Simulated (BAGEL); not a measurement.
# GaHCl (SMILES [Cl][GaH]) at CASPT2(11,9)/cc-pVTZ (density fitting with cc-pvqz-jkfit)

Aim: the energy change on altering one bond length of GaHCl at CASPT2(11,9)/cc-pVTZ (density fitting with cc-pvqz-jkfit), from 2 runs. 

The results are computed with BAGEL 1.2.2.

5 further runs of the same task are left out: 5 set aside as unsound or not needed.

### Step 1. The structure to begin with

GaHCl: 3 atoms, total charge 0, spin state doublet. As SMILES, `[Cl][GaH]`. The coordinates come from a PBE0-D4/def2-TZVP relaxation.

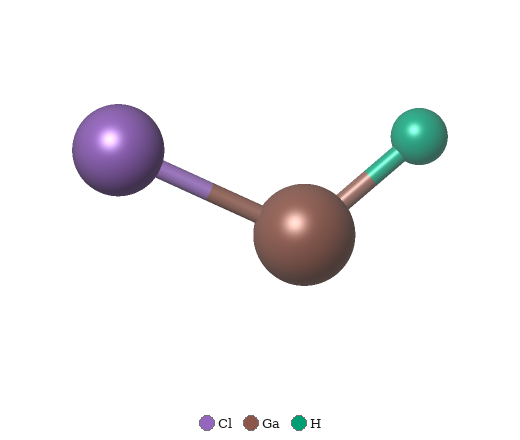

Viewed from a chosen angle; chlorine purple, gallium brown, hydrogen teal.

### Step 2. A single-point energy at CASPT2(11,9)/cc-pVTZ (density fitting with cc-pvqz-jkfit)

File job.json:

```json
{ "bagel": [

{
  "title": "molecule",
  "basis": "cc-pvtz.json",
  "df_basis": "cc-pvqz-jkfit",
  "angstrom": true,
  "geometry": [
    { "atom": "Cl", "xyz": [       1.530700,      -0.191300,       0.805700 ] },
    { "atom": "Ga", "xyz": [      -0.331100,      -0.583500,      -0.232800 ] },
    { "atom": "H", "xyz": [      -1.210500,       0.710000,      -0.586300 ] }
  ]
},

{ "title": "hf", "charge": 1 },

{ "title": "casscf", "nstate": 1, "nact": 9, "nclosed": 19, "nspin": 1, "maxiter": 200, "natocc": true },

{ "title": "print", "file": "orbitals.molden", "orbitals": true },

{ "title": "smith", "method": "caspt2", "ms": true, "xms": true, "sssr": true, "shift": 0.0, "ncore": 14 }

]}
```

The basis set cc-pVTZ is read from a file made from the Basis Set Exchange's data (not shown).

On the command line:

```console
BAGEL_NUM_THREADS=1 BAGEL job.json > job.out
```

Output:

```text
* using 1 threads per process

  ===============================================================
  ===============================================================

  *** Geometry ***

  { "atom" : "Cl", "xyz" : [      2.892604,     -0.361505,      1.522552 ] },
  { "atom" : "Ga", "xyz" : [     -0.625688,     -1.102655,     -0.439928 ] },
  { "atom" : "H", "xyz" : [     -2.287513,      1.341706,     -1.107946 ] },

  Number of auxiliary basis functions:      417

  Since a DF basis is specified, we compute 2- and 3-index integrals:
    o Being stored without compression. Storage requirement is 0.028 GB

  Number of basis functions:       91
  Number of electrons      :       49

    * METHOD: MOLECULE                             0.39

  *** RHF ***

  === Nuclear Repulsion ===
   141.6931163696

      * DIIS with orbital gradients will be used.

  === RHF iteration (cc-pvtz.json) ===
      0      -2383.03825767          0.01091704           0.08
      1      -2383.09498929          0.00522713           0.07
      2      -2383.10785687          0.00110400           0.07
      3      -2383.10876142          0.00025384           0.07
      4      -2383.10881469          0.00010328           0.08
      5      -2383.10882560          0.00003604           0.07
      6      -2383.10882735          0.00001116           0.08
      7      -2383.10882752          0.00000285           0.07
      8      -2383.10882753          0.00000088           0.07
      9      -2383.10882753          0.00000023           0.08
     10      -2383.10882753          0.00000008           0.07
     11      -2383.10882753          0.00000003           0.08
     12      -2383.10882753          0.00000001           0.07
     13      -2383.10882753          0.00000000           0.08
    * SCF iteration converged.

    * Permanent dipole moment:
           (    1.589240,     0.793346,     0.928959) a.u.

    * METHOD: HF                                   1.30

  ---------------------------
      CASSCF calculation
  ---------------------------

    * nstate   :      1
    * nclosed  :     19
    * nact     :      9
    * nvirt    :     63
  === CASSCF iteration (cc-pvtz.json) ===

    * Using the second-order algorithm

      0  0     -2383.41074277     7.02e-03      0.19

      1  0     -2383.43442748     1.17e-03      0.70

      2  0     -2383.45125984     7.27e-04      0.67

      3  0     -2383.45787304     3.78e-04      0.71

      4  0     -2383.46218677     5.05e-04      0.69

      5  0     -2383.46417226     4.07e-04      0.70

      6  0     -2383.46466085     2.23e-04      0.68

      7  0     -2383.46476933     1.08e-04      0.71

      8  0     -2383.46480311     5.39e-05      0.70

      9  0     -2383.46481700     3.03e-05      0.71

     10  0     -2383.46482333     1.88e-05      0.74

     11  0     -2383.46482629     1.23e-05      0.76

     12  0     -2383.46482768     8.32e-06      0.73

     13  0     -2383.46482834     5.66e-06      0.74

     14  0     -2383.46482865     3.87e-06      0.75

     15  0     -2383.46482879     2.65e-06      0.74

     16  0     -2383.46482886     1.82e-06      0.74

     17  0     -2383.46482890     1.25e-06      0.72

     18  0     -2383.46482891     8.58e-07      0.74

     19  0     -2383.46482892     5.89e-07      0.73

     20  0     -2383.46482892     4.05e-07      0.74

     21  0     -2383.46482892     2.79e-07      0.72

     22  0     -2383.46482892     1.92e-07      0.72

     23  0     -2383.46482893     1.33e-07      0.70

     24  0     -2383.46482893     9.19e-08      0.70

     25  0     -2383.46482893     6.40e-08      0.68

     26  0     -2383.46482893     4.48e-08      0.71

     27  0     -2383.46482893     3.17e-08      0.66

     28  0     -2383.46482893     2.26e-08      0.67

     29  0     -2383.46482893     1.64e-08      0.65

     30  0     -2383.46482893     1.21e-08      0.66

     31  0     -2383.46482893     9.06e-09      0.62

    * Second-order optimization converged. *

     guess   0:   closed 11111....            open .....1...

  === FCI iteration ===

      0  0     -2383.41336152     2.75e-03      0.01
      1  0     -2383.46219285     7.34e-04      0.01
      2  0     -2383.46467855     1.82e-04      0.01
      3  0     -2383.46481468     5.01e-05      0.01
      4  0     -2383.46482688     1.69e-05      0.01
      5  0     -2383.46482862     7.43e-06      0.01
      6  0     -2383.46482890     2.36e-06      0.01
      7  0     -2383.46482892     7.86e-07      0.01
      8  0     -2383.46482893     2.10e-07      0.01
      9  0     -2383.46482893     5.46e-08      0.01
     10  0     -2383.46482893     1.58e-08      0.01
     11  0     -2383.46482893     5.11e-09      0.01
     12  0     -2383.46482893     1.49e-09      0.01
     13  0     -2383.46482893     4.32e-10      0.01
     14  0     -2383.46482893     1.30e-10      0.01
     15  0 *   -2383.46482893     4.20e-11      0.01

     * ci vector, state   0, <S^2> = 0.7500
       22222a...    -0.9820972230
       2222.a2..    -0.0622110099
       22.22a..2    -0.0505035557

    * METHOD: CASSCF                              22.38

    * METHOD: PRINT                                0.02

  === SMITH program ===

    * freezing 14 orbitals

    * Approximate memory requirement for SMITH calulation per MPI process:
      o Storage requirement for T-amplitude, lambda, and residual is 0.01 GB
      o Storage requirement for MO integrals is 0.01 GB
    * Calculating and saving rdm4f

    * Zeroth order energy : state  0       -6.1265075481

    * CASPT2 iteration is performed using redundant basis

      ---- iteration ----

        0    -0.27742546     0.00558219      0.49
        1    -0.27910250     0.00072372      0.50
        2    -0.27915679     0.00009243      0.51
        3    -0.27915775     0.00001721      0.50
        4    -0.27915780     0.00000292      0.50
        5    -0.27915780     0.00000060      0.50

      -------------------

    * CASPT2 energy : state  0    -2383.7439867306
        reference weight              0.9115857570

    * METHOD: SMITH                                7.73

  ===============================================================
```

It took 32 s on 1 thread of Intel Xeon Platinum 8259CL at 2.50GHz (Skylake/Cascade Lake), shared host; peak memory 0.9 GiB.

### Step 3. The distorted shape

File input.json:

```json
{ "bagel" : [

{
  "title" : "molecule",
  "basis" : "cc-pvtz.json",
  "df_basis" : "cc-pvqz-jkfit",
  "angstrom" : true,
  "geometry" : [
    { "atom" : "Cl", "xyz" : [    2.089228,   -0.073642,    1.117243 ] },
    { "atom" : "Ga", "xyz" : [   -0.331100,   -0.583500,   -0.232800 ] },
    { "atom" : "H", "xyz" : [   -1.210500,    0.710000,   -0.586300 ] }
  ]
},
{ "title" : "hf", "charge" : 1 },
{ "title" : "casscf", "nstate" : 1, "nact" : 9, "nclosed" : 19, "nspin" : 1, "maxiter" : 200, "natocc" : true },
{ "title" : "print", "file" : "orbitals.molden", "orbitals" : true },
{ "title" : "smith", "method" : "caspt2", "ms" : true, "xms" : true, "sssr" : true, "shift" : 0.0, "ncore" : 14 }

]}
```

The basis set cc-pVTZ is read from a file made from the Basis Set Exchange's data (not shown).

On the command line:

```console
BAGEL_NUM_THREADS=1 BAGEL input.json > input.out
```

Output:

```text
* using 1 threads per process

  ===============================================================
  ===============================================================

  *** Geometry ***

  { "atom" : "Cl", "xyz" : [      3.948069,     -0.139163,      2.111283 ] },
  { "atom" : "Ga", "xyz" : [     -0.625688,     -1.102655,     -0.439928 ] },
  { "atom" : "H", "xyz" : [     -2.287513,      1.341706,     -1.107946 ] },

  Number of auxiliary basis functions:      417

  Since a DF basis is specified, we compute 2- and 3-index integrals:
    o Being stored without compression. Storage requirement is 0.028 GB

  Number of basis functions:       91
  Number of electrons      :       49

    * METHOD: MOLECULE                             0.32

  *** RHF ***

  === Nuclear Repulsion ===
   111.5663018467

      * DIIS with orbital gradients will be used.

  === RHF iteration (cc-pvtz.json) ===
      0      -2382.88339893          0.01288215           0.08
      1      -2382.93146716          0.01282010           0.08
      2      -2383.01718213          0.00188507           0.08
      3      -2383.02130497          0.00068363           0.08
      4      -2383.02200948          0.00030044           0.08
      5      -2383.02217652          0.00015124           0.07
      6      -2383.02221914          0.00006301           0.08
      7      -2383.02223013          0.00003717           0.10
      8      -2383.02223552          0.00002058           0.07
      9      -2383.02223733          0.00000953           0.07
     10      -2383.02223766          0.00000386           0.08
     11      -2383.02223770          0.00000162           0.07
     12      -2383.02223770          0.00000075           0.07
     13      -2383.02223770          0.00000038           0.08
     14      -2383.02223770          0.00000022           0.07
     15      -2383.02223770          0.00000011           0.07
     16      -2383.02223770          0.00000007           0.07
     17      -2383.02223770          0.00000005           0.08
     18      -2383.02223770          0.00000003           0.07
     19      -2383.02223770          0.00000001           0.07
    * SCF iteration converged.

    * Permanent dipole moment:
           (    2.342359,     0.819707,     1.336785) a.u.

    * METHOD: HF                                   1.80

  ---------------------------
      CASSCF calculation
  ---------------------------

    * nstate   :      1
    * nclosed  :     19
    * nact     :      9
    * nvirt    :     63
  === CASSCF iteration (cc-pvtz.json) ===

    * Using the second-order algorithm

      0  0     -2383.36948332     7.23e-03      0.25

      1  0     -2383.39908224     1.06e-03      0.73

      2  0     -2383.40833692     4.15e-04      0.72

      3  0     -2383.41076976     3.16e-04      0.72

      4  0     -2383.41294602     2.98e-04      0.70

      5  0     -2383.41480556     4.11e-04      0.72

      6  0     -2383.41616458     4.30e-04      0.78

      7  0     -2383.41695265     3.36e-04      0.75

      8  0     -2383.41728863     2.26e-04      0.72

      9  0     -2383.41741916     1.49e-04      0.78

     10  0     -2383.41747494     1.01e-04      0.80

     11  0     -2383.41750160     7.08e-05      0.77

     12  0     -2383.41751511     5.03e-05      0.77

     13  0     -2383.41752210     3.59e-05      0.77

     14  0     -2383.41752574     2.58e-05      0.76

     15  0     -2383.41752764     1.85e-05      0.76

     16  0     -2383.41752864     1.33e-05      0.75

     17  0     -2383.41752916     9.59e-06      0.76

     18  0     -2383.41752943     6.91e-06      0.80

     19  0     -2383.41752957     4.99e-06      0.84

     20  0     -2383.41752965     3.60e-06      0.83

     21  0     -2383.41752969     2.60e-06      0.92

     22  0     -2383.41752971     1.88e-06      0.83

     23  0     -2383.41752972     1.36e-06      0.88

     24  0     -2383.41752972     9.85e-07      0.85

     25  0     -2383.41752973     7.13e-07      0.85

     26  0     -2383.41752973     5.16e-07      0.87

     27  0     -2383.41752973     3.74e-07      1.00

     28  0     -2383.41752973     2.71e-07      0.95

     29  0     -2383.41752973     1.96e-07      0.80

     30  0     -2383.41752973     1.42e-07      0.76

     31  0     -2383.41752973     1.03e-07      0.76

     32  0     -2383.41752973     7.45e-08      0.73

     33  0     -2383.41752973     5.40e-08      0.74

     34  0     -2383.41752973     3.91e-08      0.72

     35  0     -2383.41752973     2.84e-08      0.73

     36  0     -2383.41752973     2.06e-08      0.68

     37  0     -2383.41752973     1.49e-08      0.70

     38  0     -2383.41752973     1.08e-08      0.66

     39  0     -2383.41752973     7.84e-09      0.66

    * Second-order optimization converged. *

     guess   0:   closed 11111....            open .....1...

  === FCI iteration ===

      0  0     -2383.36476492     2.62e-03      0.01
      1  0     -2383.41412907     7.73e-04      0.01
      2  0     -2383.41718857     2.42e-04      0.01
      3  0     -2383.41748311     8.31e-05      0.01
      4  0     -2383.41752202     2.83e-05      0.01
      5  0     -2383.41752784     1.36e-05      0.01
      6  0     -2383.41752910     7.88e-06      0.01
      7  0     -2383.41752951     4.50e-06      0.01
      8  0     -2383.41752967     2.60e-06      0.01
      9  0     -2383.41752972     1.49e-06      0.01
     10  0     -2383.41752973     5.55e-07      0.01
     11  0     -2383.41752973     2.02e-07      0.01
     12  0     -2383.41752973     9.77e-08      0.01
     13  0     -2383.41752973     4.21e-08      0.01
     14  0     -2383.41752973     1.58e-08      0.01
     15  0     -2383.41752973     6.12e-09      0.01
     16  0     -2383.41752973     2.60e-09      0.01
     17  0     -2383.41752973     1.01e-09      0.01
     18  0     -2383.41752973     3.74e-10      0.01
     19  0     -2383.41752973     1.48e-10      0.01
    ** throwing out 1 trial vectors **
     20  0 *   -2383.41752973     5.75e-11      0.01

     * ci vector, state   0, <S^2> = 0.7500
       22222a...    -0.9788916543
       222a2ba..    -0.0555497142

    * METHOD: CASSCF                              30.90

    * METHOD: PRINT                                0.02

  === SMITH program ===

    * freezing 14 orbitals

    * Approximate memory requirement for SMITH calulation per MPI process:
      o Storage requirement for T-amplitude, lambda, and residual is 0.01 GB
      o Storage requirement for MO integrals is 0.01 GB
    * Calculating and saving rdm4f

    * Zeroth order energy : state  0       -5.6678350670

    * CASPT2 iteration is performed using redundant basis

      ---- iteration ----

        0    -0.27290940     0.00569288      0.46
        1    -0.27481591     0.00082802      0.50
        2    -0.27489593     0.00011577      0.50
        3    -0.27489760     0.00002544      0.50
        4    -0.27489769     0.00000424      0.49
        5    -0.27489769     0.00000082      0.53

      -------------------

    * CASPT2 energy : state  0    -2383.6924274244
        reference weight              0.9091661847

    * METHOD: SMITH                                7.41

  ===============================================================
```

Wall time 41 s (1 thread of Intel Xeon Platinum 8259CL at 2.50GHz (Skylake/Cascade Lake), shared host); peak memory 0.9 GiB.

### Step 4. Outcome

At CASPT2(11,9)/cc-pVTZ (density fitting with cc-pvqz-jkfit), 14 core orbitals frozen:

```
                                                           quantity           value
                                          first shape: total energy  -2383.74399 Eh
                                      distorted shape: total energy  -2383.69243 Eh
energy change with the Cl1–Ga2 bond stretched from 2.168 to 2.818 Å        1.403 eV
```

**Reading.** With the Cl1–Ga2 bond stretched from 2.168 to 2.818 Å the energy rises by 1.40 eV (32 kcal/mol). The first shape isn't relaxed at this level, so the change isn't measured from a minimum.
